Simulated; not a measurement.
# Geometry relaxation, with input and output: Zr3MoRh (part 1 of 3)

System: Zr3MoRh (P1, 5 atoms in the cell).
Method: DFT PBE, scalar-relativistic, plane waves, PAW.

The structure was made by swapping elements on the sites of another compound; it need not be a known phase. The run did not end well. It belongs to a series of runs on one base structure; here: cubic perovskite type (Pm-3m, No. 221); cell x1, atoms moved at random (sigma 0.05 Å) and cell strained at random (1.5 %), then relaxed without symmetry.

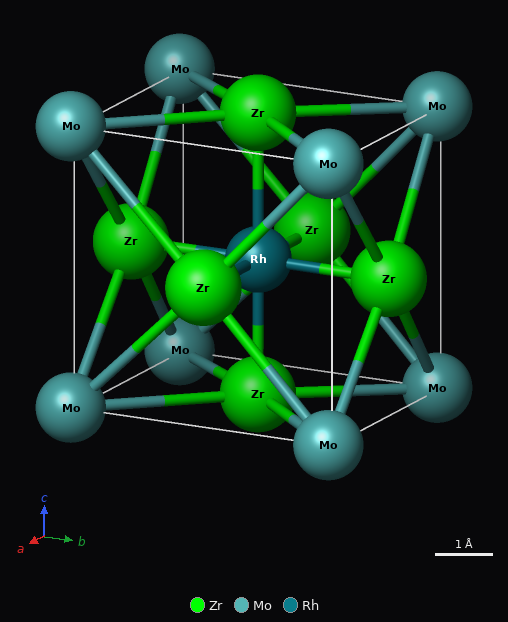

Fig. 1: The input geometry (ball-and-stick view of the cell of the calculation, set on other vectors, seen slightly off an axis). An atom can appear more than once, as a periodic image.

Input file
```yaml
crystal:
  lattice:
    - [4.9405682779, -0.1180963394, 0.0014605513]
    - [-0.1180963394, 5.089027025, 0.0009045717]
    - [0.0014605513, 0.0009045717, 4.8897893378]
  atoms:
    - { symbol: Zr, position: [-0.0069968979, 0.5081641451, 0.495902627] }
    - { symbol: Zr, position: [0.5031261317, -0.0128056019, 0.4893609552] }
    - { symbol: Zr, position: [0.4923874051, 0.50012018, 1.0157586555] }
    - { symbol: Mo, position: [1.0105488339, -0.0029864806, 0.0081363138] }
    - { symbol: Rh, position: [0.5009345272, 0.5075077573, 0.4908414485] }
basis:
  ecutwfc: 420
kpoints:
  mp_grid: { grid: [6, 6, 6] }
hamiltonian:
  xc: pbe
scf:
  occupations: { method: gaussian, width: 0.1 }
output:
  forces: true
  stress: true
  eigenvalues: true
relax:
  adjacent_minimum: "off"
  f_tol: 0.015
  max_steps: 120
  cell: { stress_tol: 0.15 }
```

Machine: 1 thread of Arm Neoverse N1, 24 GiB of memory available, shared host.

Command:
```bash
dft run input.yaml --threads 1 --pin off --max-ram 2560MiB --backend cpu --events-out ev --progress --plain --runs-dir out
```

Output
```
Engine: dft, aarch64-unknown-linux-gnu
Pseudopotentials: kind: paw
Pseudopotential: Zr, paw, valence charge 12, recommended cutoff 420 eV (normal), Zr.paw
Pseudopotential: Mo, paw, valence charge 14, recommended cutoff 420 eV (normal), Mo.paw
Pseudopotential: Rh, paw, valence charge 17, recommended cutoff 420 eV (normal), Rh.paw
Functional definition: PBE
  parameter kappa = 0.804
  parameter beta = 0.06672455060314922
  exchange = pbe_x(kappa = kappa, mu = beta*pi^2/3)
  correlation = pbe_c(beta = beta)
Crystal: 5 atoms, lattice volume = 122.874 Å³
Basis set: ecut = 420 eV, 2409 PW (Γ), exchange–correlation on 72×72×72 points (8 copies of the dense FFT grid, shifted against one another)
Bands: 41, of which v1, the nominal top of the filled ones, is band 34 counted from 1 (33 counted from 0)
Symmetry: 1 space group operations
Space group: P1 (ITA 1), of the structure as read, at distance tolerance 5.0e-5 Å
k-points: 112 of 216 (time reversal used)
Non-local potential: Zr, projectors of the file, l = 0: 3, l = 1: 2, l = 2: 2, l = 3: 2
Non-local potential: Mo, projectors of the file, l = 0: 3, l = 1: 2, l = 2: 2, l = 3: 1
Non-local potential: Rh, projectors of the file, l = 0: 3, l = 1: 2, l = 2: 2, l = 3: 1
PAW form: soft (Blöchl's): semilocal exchange-correlation on the pseudo side does not see the compensation charge
PAW one-centre angular grid: Zr, 590 points (default); XC on 64 Gauss nodes
PAW one-centre angular grid: Mo, 590 points (default); XC on 64 Gauss nodes
PAW one-centre angular grid: Rh, 590 points (default); XC on 64 Gauss nodes
Initial density: superposition of atomic densities (neutral atoms: chi_scale 0, normalization atom), corrected by the library's trained network
Initial wavefunctions: pseudopotential atomic-orbital guess
Functional: x = pbe(κ = 0.804, μ = 0.2195149727645171), c = pbe(β = 0.06672455060314922)
SCF iter   1: F=—  HF=-23906.708810 eV  |F-HF|=—  |Δ(HF+E_count)|=         —  Δρ=1.04e-2  dr2=4.43e-1  ethr=1.77e-3  ⟨swp⟩=4.1  Hψ=15160  notcnv=0
preconditioner: auto → Kerker (q_TF=auto, 2.466 Å⁻¹)  [metal: Δε(μ)=0.006 eV  Ē_g=3.609 eV  σ=0.100 eV  W_gap=0.03  n_scr=26 (ndim 8)  ℏωp=17.4 eV  f_vac=0.000  D(μ)=9.58/eV (n_scr^D=102)]
SCF iter   2: F=—  HF=-23906.686746 eV  |F-HF|=—  |Δ(HF+E_count)|=   2.21e-2  Δρ=5.20e-3  dr2=1.08e-1  ethr=6.61e-4  ⟨swp⟩=1.0  Hψ=5488  notcnv=0
SCF iter   3: F=—  HF=-23906.677573 eV  |F-HF|=—  |Δ(HF+E_count)|=   9.17e-3  Δρ=1.05e-3  dr2=2.53e-3  ethr=1.60e-4  ⟨swp⟩=1.3  Hψ=4500  notcnv=0
SCF iter   4: F=—  HF=-23906.677522 eV  |F-HF|=—  |Δ(HF+E_count)|=   5.05e-5  Δρ=3.48e-4  dr2=2.51e-4  ethr=3.77e-6  ⟨swp⟩=2.0  Hψ=5794  notcnv=0
SCF iter   5: F=—  HF=-23906.677501 eV  |F-HF|=—  |Δ(HF+E_count)|=   2.15e-5  Δρ=9.07e-5  dr2=1.96e-5  ethr=3.75e-7  ⟨swp⟩=2.0  Hψ=5046  notcnv=0
SCF iter   6: F=—  HF=-23906.677509 eV  |F-HF|=—  |Δ(HF+E_count)|=   7.78e-6  Δρ=3.19e-5  dr2=2.58e-6  ethr=2.93e-8  ⟨swp⟩=2.3  Hψ=6187  notcnv=0
SCF iter   7: F=—  HF=-23906.677509 eV  |F-HF|=—  |Δ(HF+E_count)|=   2.52e-9  Δρ=9.41e-6  dr2=2.23e-7  ethr=3.86e-9  ⟨swp⟩=1.0  Hψ=4461  notcnv=0
SCF iter   8: F=-23906.677509 eV  HF=-23906.677509 eV  |F-HF|=6.40e-9  |Δ(HF+E_count)|=   5.38e-9  Δρ=2.88e-6  dr2=1.02e-8  ethr=1.49e-10  ⟨swp⟩=7.5  Hψ=17187  notcnv=0
SCF 1 converged in 8 iterations: F = -23906.677509 eV  dr2 = 1.02e-8
  greatest PAW one-centre occupation: 1.000 electrons in one spin orbital (limit 2), on the Rh atom at site 4 (counted from 0), in its partial waves of l = 0
relax step   1: F+E_penalty+E_count = -23906.67750852 eV  Δ(F+E_penalty+E_count) = +0.000e0 eV  max|allowed force component| = 2.285e0 eV/Å  Δτ_max = 0.0000 Å  P = -1.837 GPa  Ω = 122.874 Å³  (8 SCF iters, dr2 threshold 1.00e-7 eV, accepted)
Crystal: 5 atoms, lattice volume = 114.514 Å³
Basis set: ecut = 420 eV, 2229 PW (Γ), exchange–correlation on 72×72×72 points (8 copies of the dense FFT grid, shifted against one another)
Initial density: handed on by an earlier stage of this run
Initial wavefunctions: those handed on with the density
SCF iter   1: F=—  HF=-23907.221740 eV  |F-HF|=—  |Δ(HF+E_count)|=         —  Δρ=3.23e-2  dr2=3.30e0  ethr=3.10e-3  ⟨swp⟩=9.0  Hψ=19642  notcnv=0
preconditioner: auto → Kerker (q_TF=auto, 2.495 Å⁻¹)  [metal: Δε(μ)=0.002 eV  Ē_g=3.802 eV  σ=0.100 eV  W_gap=0.01  n_scr=26 (ndim 8)  ℏωp=18.0 eV  f_vac=0.000  D(μ)=7.64/eV (n_scr^D=80)]
SCF iter   2: F=—  HF=-23906.932457 eV  |F-HF|=—  |Δ(HF+E_count)|=   2.89e-1  Δρ=1.55e-2  dr2=7.70e-1  ethr=3.10e-3  ⟨swp⟩=1.2  Hψ=5525  notcnv=0  defer=7
SCF iter   3: F=—  HF=-23906.838290 eV  |F-HF|=—  |Δ(HF+E_count)|=   9.42e-2  Δρ=2.77e-3  dr2=7.62e-3  ethr=1.15e-3  ⟨swp⟩=2.0  Hψ=6669  notcnv=0  defer=127
SCF iter   4: F=—  HF=-23906.838015 eV  |F-HF|=—  |Δ(HF+E_count)|=   2.75e-4  Δρ=7.99e-4  dr2=1.48e-3  ethr=1.14e-5  ⟨swp⟩=2.4  Hψ=7018  notcnv=0  defer=128
SCF iter   5: F=—  HF=-23906.837914 eV  |F-HF|=—  |Δ(HF+E_count)|=   1.01e-4  Δρ=3.54e-4  dr2=1.41e-4  ethr=2.21e-6  ⟨swp⟩=2.4  Hψ=7483  notcnv=0  defer=128
SCF iter   6: F=—  HF=-23906.837902 eV  |F-HF|=—  |Δ(HF+E_count)|=   1.17e-5  Δρ=9.94e-5  dr2=1.43e-5  ethr=2.11e-7  ⟨swp⟩=2.0  Hψ=5553  notcnv=0  defer=131
SCF iter   7: F=—  HF=-23906.837901 eV  |F-HF|=—  |Δ(HF+E_count)|=   1.00e-6  Δρ=4.48e-5  dr2=1.08e-6  ethr=2.13e-8  ⟨swp⟩=2.0  Hψ=5950  notcnv=0  defer=131
SCF iter   8: F=-23906.837901 eV  HF=-23906.837901 eV  |F-HF|=1.01e-7  |Δ(HF+E_count)|=   9.47e-8  Δρ=1.12e-5  dr2=1.48e-7  ethr=7.46e-10  ⟨swp⟩=8.7  Hψ=18842  notcnv=0
SCF 2 converged in 8 iterations: F = -23906.837901 eV  dr2 = 1.48e-7
relax step   2: F+E_penalty+E_count = -23906.83790124 eV  Δ(F+E_penalty+E_count) = -1.604e-1 eV  max|allowed force component| = 1.787e0 eV/Å  Δτ_max = 0.1821 Å  P = +5.218 GPa  Ω = 114.514 Å³  energy of the carried Pulay correction = +2.081e-3 eV  (8 SCF iters, dr2 threshold 5.00e-7 eV, accepted)
Crystal: 5 atoms, lattice volume = 120.752 Å³
Basis set: ecut = 420 eV, 2379 PW (Γ), exchange–correlation on 72×72×72 points (8 copies of the dense FFT grid, shifted against one another)
iter 1 solved again at ethr=2.48e-3 eV; its pass at ethr=3.10e-3 eV (dr2=1.66e0 eV) is discarded
SCF iter   1: F=—  HF=-23907.209382 eV  |F-HF|=—  |Δ(HF+E_count)|=         —  Δρ=2.12e-2  dr2=1.67e0  ethr=2.48e-3  ⟨swp⟩=1.0  Hψ=22777  notcnv=0
preconditioner: auto → Kerker (q_TF=auto, 2.473 Å⁻¹)  [metal: Δε(μ)=0.004 eV  Ē_g=3.654 eV  σ=0.100 eV  W_gap=0.02  n_scr=26 (ndim 8)  ℏωp=17.6 eV  f_vac=0.000  D(μ)=6.47/eV (n_scr^D=68)]
SCF iter   2: F=—  HF=-23907.108918 eV  |F-HF|=—  |Δ(HF+E_count)|=   1.00e-1  Δρ=9.55e-3  dr2=3.53e-1  ethr=2.48e-3  ⟨swp⟩=1.0  Hψ=4592  notcnv=0
SCF iter   3: F=—  HF=-23907.077465 eV  |F-HF|=—  |Δ(HF+E_count)|=   3.15e-2  Δρ=1.41e-3  dr2=4.44e-3  ethr=5.27e-4  ⟨swp⟩=1.4  Hψ=4714  notcnv=0
SCF iter   4: F=—  HF=-23907.078175 eV  |F-HF|=—  |Δ(HF+E_count)|=   7.10e-4  Δρ=4.23e-4  dr2=3.00e-4  ethr=6.63e-6  ⟨swp⟩=2.0  Hψ=6116  notcnv=0
SCF iter   5: F=—  HF=-23907.078129 eV  |F-HF|=—  |Δ(HF+E_count)|=   4.55e-5  Δρ=2.30e-4  dr2=5.53e-5  ethr=4.48e-7  ⟨swp⟩=2.2  Hψ=7686  notcnv=0
SCF iter   6: F=—  HF=-23907.078124 eV  |F-HF|=—  |Δ(HF+E_count)|=   5.71e-6  Δρ=5.79e-5  dr2=5.51e-6  ethr=8.26e-8  ⟨swp⟩=2.0  Hψ=5489  notcnv=0
SCF iter   7: F=—  HF=-23907.078123 eV  |F-HF|=—  |Δ(HF+E_count)|=   4.24e-7  Δρ=2.79e-5  dr2=6.91e-7  ethr=8.22e-9  ⟨swp⟩=2.0  Hψ=7797  notcnv=0
SCF iter   8: F=-23907.078123 eV  HF=-23907.078123 eV  |F-HF|=2.84e-8  |Δ(HF+E_count)|=   4.34e-8  Δρ=5.65e-6  dr2=5.17e-8  ethr=7.46e-10  ⟨swp⟩=5.6  Hψ=17010  notcnv=0
SCF 3 converged in 8 iterations: F = -23907.078123 eV  dr2 = 5.17e-8
relax step   3: F+E_penalty+E_count = -23907.07812327 eV  Δ(F+E_penalty+E_count) = -2.402e-1 eV  max|allowed force component| = 4.539e-1 eV/Å  Δτ_max = 0.0892 Å  P = -1.043 GPa  Ω = 120.752 Å³  energy of the carried Pulay correction = +5.147e-4 eV  (8 SCF iters, dr2 threshold 5.00e-7 eV, accepted)
Crystal: 5 atoms, lattice volume = 121.308 Å³
Basis set: ecut = 420 eV, 2399 PW (Γ), exchange–correlation on 72×72×72 points (8 copies of the dense FFT grid, shifted against one another)
iter 1 solved again at ethr=1.06e-3 eV; its pass at ethr=3.10e-3 eV (dr2=7.12e-1 eV) is discarded
SCF iter   1: F=—  HF=-23907.517440 eV  |F-HF|=—  |Δ(HF+E_count)|=         —  Δρ=1.69e-2  dr2=7.21e-1  ethr=1.06e-3  ⟨swp⟩=1.0  Hψ=23354  notcnv=0
preconditioner: auto → Kerker (q_TF=auto, 2.471 Å⁻¹)  [metal: Δε(μ)=0.017 eV  Ē_g=3.671 eV  σ=0.100 eV  W_gap=0.10  n_scr=26 (ndim 8)  ℏωp=17.5 eV  f_vac=0.000  D(μ)=4.89/eV (n_scr^D=34)]
SCF iter   2: F=—  HF=-23907.428982 eV  |F-HF|=—  |Δ(HF+E_count)|=   8.85e-2  Δρ=9.52e-3  dr2=2.57e-1  ethr=1.06e-3  ⟨swp⟩=1.0  Hψ=4593  notcnv=0
SCF iter   3: F=—  HF=-23907.379476 eV  |F-HF|=—  |Δ(HF+E_count)|=   4.95e-2  Δρ=1.71e-3  dr2=6.10e-3  ethr=3.83e-4  ⟨swp⟩=2.0  Hψ=6797  notcnv=0  defer=1
SCF iter   4: F=—  HF=-23907.378543 eV  |F-HF|=—  |Δ(HF+E_count)|=   9.34e-4  Δρ=5.25e-4  dr2=4.09e-4  ethr=9.10e-6  ⟨swp⟩=2.0  Hψ=5697  notcnv=0  defer=1
SCF iter   5: F=—  HF=-23907.378535 eV  |F-HF|=—  |Δ(HF+E_count)|=   8.06e-6  Δρ=1.75e-4  dr2=4.89e-5  ethr=6.10e-7  ⟨swp⟩=2.2  Hψ=5934  notcnv=0  defer=1
SCF iter   6: F=—  HF=-23907.378532 eV  |F-HF|=—  |Δ(HF+E_count)|=   2.32e-6  Δρ=9.01e-5  dr2=5.42e-6  ethr=7.30e-8  ⟨swp⟩=2.0  Hψ=6934  notcnv=0  defer=1
SCF iter   7: F=—  HF=-23907.378532 eV  |F-HF|=—  |Δ(HF+E_count)|=   2.32e-7  Δρ=2.54e-5  dr2=7.63e-7  ethr=8.09e-9  ⟨swp⟩=2.5  Hψ=7638  notcnv=0  defer=1
SCF iter   8: F=-23907.378532 eV  HF=-23907.378532 eV  |F-HF|=3.24e-8  |Δ(HF+E_count)|=   5.96e-8  Δρ=1.16e-5  dr2=8.73e-8  ethr=7.46e-10  ⟨swp⟩=5.2  Hψ=16693  notcnv=0
SCF 4 converged in 8 iterations: F = -23907.378532 eV  dr2 = 8.73e-8
relax step   4: F+E_penalty+E_count = -23907.37853190 eV  Δ(F+E_penalty+E_count) = -3.004e-1 eV  max|allowed force component| = 6.011e-1 eV/Å  Δτ_max = 0.1915 Å  P = -0.178 GPa  Ω = 121.308 Å³  energy of the carried Pulay correction = +3.788e-4 eV  (8 SCF iters, dr2 threshold 5.00e-7 eV, accepted)
Crystal: 5 atoms, lattice volume = 122.382 Å³
Basis set: ecut = 420 eV, 2419 PW (Γ), exchange–correlation on 72×72×72 points (8 copies of the dense FFT grid, shifted against one another)
iter 1 solved again at ethr=1.45e-3 eV; its pass at ethr=3.10e-3 eV (dr2=9.70e-1 eV) is discarded
SCF iter   1: F=—  HF=-23907.730380 eV  |F-HF|=—  |Δ(HF+E_count)|=         —  Δρ=1.96e-2  dr2=9.81e-1  ethr=1.45e-3  ⟨swp⟩=1.0  Hψ=23420  notcnv=0
preconditioner: auto → Kerker (q_TF=auto, 2.468 Å⁻¹)  [metal: Δε(μ)=0.005 eV  Ē_g=3.717 eV  σ=0.100 eV  W_gap=0.03  n_scr=26 (ndim 8)  ℏωp=17.4 eV  f_vac=0.000  D(μ)=4.86/eV (n_scr^D=34)]
SCF iter   2: F=—  HF=-23907.625077 eV  |F-HF|=—  |Δ(HF+E_count)|=   1.05e-1  Δρ=1.03e-2  dr2=2.74e-1  ethr=1.45e-3  ⟨swp⟩=1.0  Hψ=4595  notcnv=0
SCF iter   3: F=—  HF=-23907.579174 eV  |F-HF|=—  |Δ(HF+E_count)|=   4.59e-2  Δρ=1.86e-3  dr2=6.41e-3  ethr=4.09e-4  ⟨swp⟩=2.0  Hψ=6546  notcnv=0
SCF iter   4: F=—  HF=-23907.578381 eV  |F-HF|=—  |Δ(HF+E_count)|=   7.93e-4  Δρ=5.11e-4  dr2=5.19e-4  ethr=9.56e-6  ⟨swp⟩=2.0  Hψ=5993  notcnv=0
SCF iter   5: F=—  HF=-23907.578366 eV  |F-HF|=—  |Δ(HF+E_count)|=   1.49e-5  Δρ=2.03e-4  dr2=6.22e-5  ethr=7.75e-7  ⟨swp⟩=2.1  Hψ=5667  notcnv=0
SCF iter   6: F=—  HF=-23907.578359 eV  |F-HF|=—  |Δ(HF+E_count)|=   6.42e-6  Δρ=8.64e-5  dr2=6.89e-6  ethr=9.29e-8  ⟨swp⟩=2.1  Hψ=5905  notcnv=0
SCF iter   7: F=—  HF=-23907.578360 eV  |F-HF|=—  |Δ(HF+E_count)|=   2.77e-7  Δρ=2.95e-5  dr2=1.21e-6  ethr=1.03e-8  ⟨swp⟩=2.0  Hψ=7046  notcnv=0
SCF iter   8: F=-23907.578359 eV  HF=-23907.578359 eV  |F-HF|=7.23e-8  |Δ(HF+E_count)|=   5.38e-8  Δρ=1.37e-5  dr2=1.76e-7  ethr=7.46e-10  ⟨swp⟩=6.7  Hψ=17212  notcnv=0
SCF 5 converged in 8 iterations: F = -23907.578359 eV  dr2 = 1.76e-7
relax step   5: F+E_penalty+E_count = -23907.57835941 eV  Δ(F+E_penalty+E_count) = -1.998e-1 eV  max|allowed force component| = 6.010e-1 eV/Å  Δτ_max = 0.1921 Å  P = +1.759 GPa  Ω = 122.382 Å³  energy of the carried Pulay correction = +1.187e-4 eV  (8 SCF iters, dr2 threshold 5.00e-7 eV, accepted)
Crystal: 5 atoms, lattice volume = 124.036 Å³
Basis set: ecut = 420 eV, 2433 PW (Γ), exchange–correlation on 72×72×72 points (8 copies of the dense FFT grid, shifted against one another)
iter 1 solved again at ethr=2.24e-3 eV; its pass at ethr=3.10e-3 eV (dr2=1.50e0 eV) is discarded
```

Run time: the PBE cell relaxation behind this (5 atoms in its input) was stopped at its time limit after 26 min of wall time on one thread of Arm Neoverse N1. The machine was shared, and the program was a development build.
